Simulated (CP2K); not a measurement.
# GeSiH5 (SMILES [SiH2][GeH3]) at UPBE/DZVP-MOLOPT-SR-GTH (core potential)

Aim: the energy change on altering one bond length of GeSiH5 at UPBE/DZVP-MOLOPT-SR-GTH (core potential), from 2 runs. 

Program for the calculation: CP2K 2026.2.

1 further run of the same task is left out (set aside as unsound or not needed).

**1. The molecule**

GeSiH5 has 7 atoms, charge 0, and is taken as a doublet. SMILES: `[SiH2][GeH3]`. The coordinates come from a PBE0-D4/def2-TZVP relaxation.

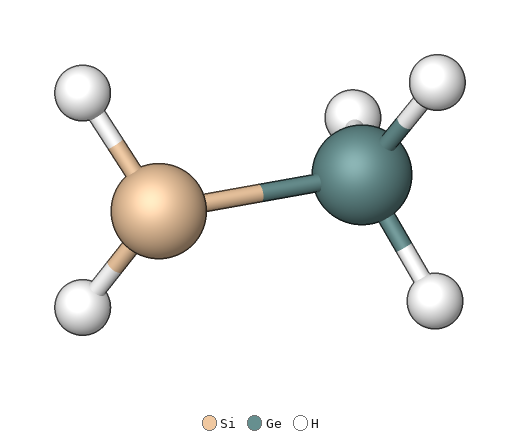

The structure, seen from a chosen angle (silicon light orange, germanium teal, hydrogen white).

**2. A single-point energy at UPBE/DZVP-MOLOPT-SR-GTH (core potential)**

Contents of molecule.xyz:

```xyz
7

Si    -0.094700    -1.423600    -0.163400
Ge     0.288700     0.914700    -0.097700
H      0.173200    -2.103400     1.133900
H     -1.456400    -1.784700    -0.645400
H      0.037100     1.517100    -1.489000
H     -0.633800     1.622900     0.913200
H      1.746900     1.189100     0.302700
```

Contents of run.inp:

```
&GLOBAL
    PROJECT run
    RUN_TYPE ENERGY
    PRINT_LEVEL MEDIUM
&END GLOBAL
&FORCE_EVAL
    METHOD QS
    &DFT
        BASIS_SET_FILE_NAME BASIS_MOLOPT
        POTENTIAL_FILE_NAME GTH_POTENTIALS
        CHARGE 0
        MULTIPLICITY 2
        UKS T
        &QS
            METHOD GPW
            EPS_DEFAULT 1.0E-10
        &END QS
        # plane-wave cutoff in Ry
        &MGRID
            CUTOFF 400
            REL_CUTOFF 50
            NGRIDS 4
        &END MGRID
        &POISSON
            PERIODIC NONE
            POISSON_SOLVER MULTIPOLE
        &END POISSON
        &SCF
            SCF_GUESS ATOMIC
            EPS_SCF 1.0E-05
            MAX_SCF 40
            &OT ON
                MINIMIZER DIIS
                PRECONDITIONER FULL_ALL
            &END OT
            &OUTER_SCF
                EPS_SCF 1.0E-05
                MAX_SCF 2
            &END OUTER_SCF
        &END SCF
        &XC
            &XC_FUNCTIONAL PBE
            &END XC_FUNCTIONAL
        &END XC
        # extra output
        &PRINT
            &MOMENTS
                PERIODIC F
                REFERENCE COM
                MAX_MOMENT 1
            &END MOMENTS
            &MO_CUBES
                NLUMO 2
                NHOMO -1
                WRITE_CUBE F
            &END MO_CUBES
            &HIRSHFELD OFF
            &END HIRSHFELD
        &END PRINT
    &END DFT
    # atoms, cell and kinds
    &SUBSYS
        &CELL
            ABC [angstrom] 10.2 10.7 9.6
            PERIODIC NONE
        &END CELL
        &TOPOLOGY
            COORD_FILE_NAME molecule.xyz
            COORD_FILE_FORMAT XYZ
            &CENTER_COORDINATES
            &END CENTER_COORDINATES
        &END TOPOLOGY
        &KIND Si
            BASIS_SET DZVP-MOLOPT-SR-GTH-q4
            POTENTIAL GTH-PBE-q4
        &END KIND
        &KIND Ge
            BASIS_SET DZVP-MOLOPT-SR-GTH-q4
            POTENTIAL GTH-PBE-q4
        &END KIND
        &KIND H
            BASIS_SET DZVP-MOLOPT-SR-GTH-q1
            POTENTIAL GTH-PBE-q1
        &END KIND
    &END SUBSYS
&END FORCE_EVAL
```

On the command line:

```
$ OMP_NUM_THREADS=1 cp2k.psmp run.inp > run.out
```

Standard output:

```text
CP2K| version string:                                       CP2K version 2026.2
[...]
 GLOBAL| Method name                                                        CP2K
[...]
 GLOBAL| Run type                                                         ENERGY
[...]
 DFT| Spin unrestricted (spin-polarized) Kohn-Sham calculation               UKS
 DFT| Multiplicity                                                             2
[...]
 DFT| Charge                                                                   0
[...]
 FUNCTIONAL| PBE:
 QS| Method:                                                                 GPW
[...]
 QS| Density cutoff [a.u.]:                                                200.0
[...]
 QS| Relative density cutoff [a.u.]:                                        25.0
[...]
                             - Atoms:                                          7
[...]
                             - Spherical basis functions:                     51
[...]
 Number of electrons:                                                          7
[...]
     1 OT DIIS     0.15E+00    2.0     0.08651117        -9.6975981325 -9.70E+00
[...]
    18 OT DIIS     0.15E+00    2.1     0.00000919       -10.6916428955 -5.57E-08
  *** SCF run converged in    18 steps ***
[...]
  Overlap energy of the core charge distribution:               0.00000186232102
  Self energy of the core charge distribution:                -25.66872642319548
  Core Hamiltonian energy:                                      6.57348700973022
  Hartree energy:                                              12.45001537330776
  Exchange-correlation energy:                                 -4.04642071769601
  Total energy:                                               -10.69164289553249
[...]
                     Mulliken Population Analysis
 #  Atom  Element  Kind  Atomic population (alpha,beta) Net charge  Spin moment
       1     Si       1         2.577221     1.625223    -0.202445     0.951998
       2     Ge       2         2.078421     2.075164    -0.153585     0.003257
       3     H        3         0.472583     0.466461     0.060956     0.006122
       4     H        3         0.472598     0.466469     0.060933     0.006129
       5     H        3         0.459718     0.462305     0.077977    -0.002587
       6     H        3         0.479686     0.442169     0.078145     0.037517
       7     H        3         0.459772     0.462209     0.078019    -0.002436
 # Total charge and spin        7.000000     6.000000     0.000000     1.000000
[...]
  Dipole moment [Debye]
    X=  0.1030058E+00 Y=  0.3782097E+00 Z= -0.2231641E-01  Total=      0.3926204
[...]
 HOMO - LUMO gap [eV] :    3.919261
 ENERGY| Total FORCE_EVAL ( QS ) energy [hartree]            -10.691642895532487
[...]
```

Run time: 42 s. Hardware: 1 thread of Arm Neoverse V2, shared host; peak memory 1.1 GiB.

**3. The distorted shape**

Contents of gas.inp:

```
&GLOBAL
 PROJECT_NAME gas
 RUN_TYPE ENERGY
 PRINT_LEVEL MEDIUM
&END

&FORCE_EVAL
 METHOD Quickstep
 &DFT
  BASIS_SET_FILE_NAME BASIS_MOLOPT
  POTENTIAL_FILE_NAME GTH_POTENTIALS
  CHARGE 0
  MULTIPLICITY 2
  UNRESTRICTED_KOHN_SHAM T
  &QS
   METHOD GPW
   EPS_DEFAULT 1.0E-10
  &END
  &MGRID
   CUTOFF 400
   REL_CUTOFF 50
   NGRIDS 4
  &END
  &POISSON
   PERIODIC NONE
   POISSON_SOLVER MULTIPOLE
  &END
  &SCF
   SCF_GUESS ATOMIC
   EPS_SCF 1.0E-05
   MAX_SCF 40
   &OT ON
    MINIMIZER DIIS
    PRECONDITIONER FULL_ALL
   &END
   &OUTER_SCF
    EPS_SCF 1.0E-05
    MAX_SCF 2
   &END
  &END
  &XC
   &XC_FUNCTIONAL PBE
   &END
  &END
  &PRINT
   &MOMENTS
    PERIODIC F
    REFERENCE COM
    MAX_MOMENT 1
   &END
   &MO_CUBES
    NLUMO 2
    NHOMO -1
    WRITE_CUBE F
   &END
   &HIRSHFELD OFF
   &END
  &END
 &END
 &SUBSYS
  &CELL
   ABC [angstrom] 10.2 10.8 9.8
   PERIODIC NONE
  &END
  &COORD
   Si    -0.134892    -1.321611    -0.358031
   Ge     0.248508     1.016689    -0.292331
   H      0.173200    -2.103400     1.133900
   H     -1.496592    -1.682711    -0.840031
   H     -0.003092     1.619089    -1.683631
   H     -0.673992     1.724889     0.718569
   H      1.706708     1.291089     0.108069
  &END
  &TOPOLOGY
   &CENTER_COORDINATES
   &END
  &END
  &KIND Si
   BASIS_SET DZVP-MOLOPT-SR-GTH-q4
   POTENTIAL GTH-PBE-q4
  &END
  &KIND Ge
   BASIS_SET DZVP-MOLOPT-SR-GTH-q4
   POTENTIAL GTH-PBE-q4
  &END
  &KIND H
   BASIS_SET DZVP-MOLOPT-SR-GTH-q1
   POTENTIAL GTH-PBE-q1
  &END
 &END
&END
```

On the command line:

```
$ OMP_NUM_THREADS=1 cp2k.psmp -i gas.inp -o gas.out
```

Standard output:

```text
CP2K| version string:                                       CP2K version 2026.2
[...]
 GLOBAL| Method name                                                        CP2K
[...]
 GLOBAL| Run type                                                         ENERGY
[...]
 DFT| Spin unrestricted (spin-polarized) Kohn-Sham calculation               UKS
 DFT| Multiplicity                                                             2
[...]
 DFT| Charge                                                                   0
[...]
 FUNCTIONAL| PBE:
 QS| Method:                                                                 GPW
[...]
 QS| Density cutoff [a.u.]:                                                200.0
[...]
 QS| Relative density cutoff [a.u.]:                                        25.0
[...]
                             - Atoms:                                          7
[...]
                             - Spherical basis functions:                     51
[...]
 Number of electrons:                                                          7
[...]
     1 OT DIIS     0.15E+00    2.0     0.08242558        -9.6566955928 -9.66E+00
[...]
    21 OT DIIS     0.15E+00    2.1     0.00000644       -10.6794978879 -3.36E-08
  *** SCF run converged in    21 steps ***
[...]
  Overlap energy of the core charge distribution:               0.00000185405592
  Self energy of the core charge distribution:                -25.66872642319548
  Core Hamiltonian energy:                                      6.48602962784549
  Hartree energy:                                              12.51227563647014
  Exchange-correlation energy:                                 -4.00907858309948
  Total energy:                                               -10.67949788792342
[...]
                     Mulliken Population Analysis
 #  Atom  Element  Kind  Atomic population (alpha,beta) Net charge  Spin moment
       1     Si       1         2.604874     1.666768    -0.271642     0.938106
       2     Ge       2         2.075931     2.065327    -0.141258     0.010605
       3     H        3         0.448456     0.439153     0.112391     0.009303
       4     H        3         0.472005     0.462712     0.065283     0.009293
       5     H        3         0.459412     0.462165     0.078423    -0.002753
       6     H        3         0.479841     0.441794     0.078365     0.038047
       7     H        3         0.459481     0.462082     0.078437    -0.002601
 # Total charge and spin        7.000000     6.000000    -0.000000     1.000000
[...]
  Dipole moment [Debye]
    X=  0.7212128E-01 Y=  0.5027801E+00 Z= -0.5426281E-01  Total=      0.5108168
[...]
 HOMO - LUMO gap [eV] :    3.826222
 ENERGY| Total FORCE_EVAL ( QS ) energy [hartree]            -10.679497887923421
[...]
```

Wall time 48 s (1 thread of Arm Neoverse V2, shared host); peak memory 1.1 GiB.

**4. What came out**

At UPBE/DZVP-MOLOPT-SR-GTH (core potential):

| quantity | value |
| --- | --- |
| first shape: total energy | -10.69164 Eh |
| first shape: dipole moment | 0.39 D |
| first shape: HOMO energy (highest over α and β) | -5.03 eV |
| first shape: LUMO energy (lowest over α and β) | -3.17 eV |
| first shape: ⟨S²⟩ | 0.754 |
| distorted shape: total energy | -10.67950 Eh |
| distorted shape: dipole moment | 0.51 D |
| distorted shape: HOMO energy (highest over α and β) | -5.05 eV |
| distorted shape: LUMO energy (lowest over α and β) | -3.22 eV |
| distorted shape: ⟨S²⟩ | 0.754 |
| energy change with the Si1–H3 bond stretched from 1.489 to 1.712 Å | 0.330 eV |

What this shows: With the Si1–H3 bond stretched from 1.489 to 1.712 Å the energy rises by 0.33 eV (7.6 kcal/mol). The first shape isn't relaxed at this level, so the change isn't measured from a minimum.
